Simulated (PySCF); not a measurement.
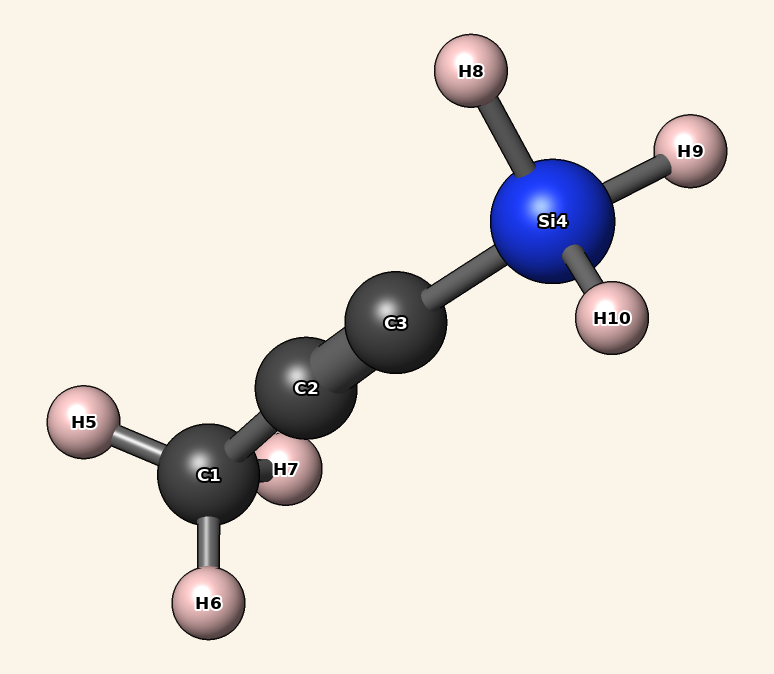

The thickness of each stick grows with its Mayer bond order. Geometry: a distorted geometry made from a computed GFN2-xTB structure, not a minimum. Computed with PBE0/pcSseg-1 (PySCF 2.14.0).

List the Mayer bond orders of C1–C2, C1–H5, C1–H6, C1–H7, C2–C3, C3–Si4, Si4–H8, Si4–H9, Si4–H10.

| bond | Mayer order | length (Å) |
| --- | --- | --- |
| C1–C2 | 1.10 | 1.456 |
| C1–H5 | 0.92 | 1.124 |
| C1–H6 | 0.94 | 1.128 |
| C1–H7 | 0.93 | 1.072 |
| C2–C3 | 2.58 | 1.240 |
| C3–Si4 | 1.01 | 1.848 |
| Si4–H8 | 0.94 | 1.494 |
| Si4–H9 | 0.93 | 1.488 |
| Si4–H10 | 0.93 | 1.462 |

Time and hardware: the PBE0/pcSseg-1 NMR shielding run behind this (10 atoms in its input) took 13 s on one thread (processor not recorded).
